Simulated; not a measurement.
## GaSiNH₅O: single-point calculation

- system: GaSiNH₅O, multiplicity 3, SMILES [NH2][Ga][O][SiH3]
- method: UKS B97/def2-SVPD

The geometry was changed on purpose from one at this level: PBE0-D4/def2-TZVP.

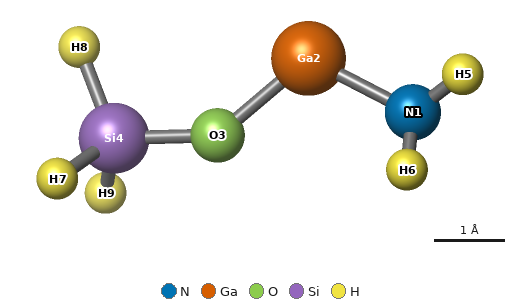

Figure 1. The structure (ball-and-stick view, seen at a tilt; atoms are numbered from 1 in the order of the input). Sticks mark near contacts. Bond lengths as drawn: Ga–N 1.77 Å, Ga–O 1.73 Å, H–N 0.97 Å, H–Si 1.43 Å and O–Si 1.56 Å.

## The input
```yaml
crystal:
  periodic: [false, false, false]
  atoms:
    - {symbol: N, position_ang: [-0.160365, 2.430343, -0.784436]}
    - {symbol: Ga, position_ang: [0.747449, 1.128099, -0.012658]}
    - {symbol: O, position_ang: [-0.133203, -0.352416, 0.083149]}
    - {symbol: Si, position_ang: [-0.007686, -1.797762, 0.668591]}
    - {symbol: H, position_ang: [0.312841, 3.217420, -1.090291]}
    - {symbol: H, position_ang: [-0.841340, 2.167228, -1.424489]}
    - {symbol: H, position_ang: [-0.226091, -2.759438, -0.364907]}
    - {symbol: H, position_ang: [1.288767, -2.030070, 1.230403]}
    - {symbol: H, position_ang: [-0.980363, -2.003403, 1.694638]}
basis:
  gaussian: {orbitals: def2-SVPD}
magnetization: {spin_polarized: true, initial_magnetization: 2}
hamiltonian: {xc: {name: B97}}
scf: {lower_state_search: light}
```

Run on 4 threads of Arm Neoverse V2, 23 GiB of memory available, shared host.

Command:
```bash
dft run in.yaml --threads 4 --pin off --events-out ev --progress --plain --max-ram 10444MiB
```

## Log
```
Error: a molecule whose nuclei and cores have a total charge of 65 cannot have a net charge of 0 together with 2 unpaired electrons
```

## What the run reported

- outcome: refused by the program

## What went wrong

This input holds a deliberate fault: the charge and multiplicity don't fit the number of electrons. The program refused the input: “a molecule whose nuclei and cores have a total charge of 65 cannot have a net charge of 0 together with 2 unpaired electrons”

Time and hardware: the run behind this (9 atoms in its input) lasted 0.05 s of wall time on 4 threads of Arm Neoverse V2. The machine was shared, so the time is rough. The program was a development build.
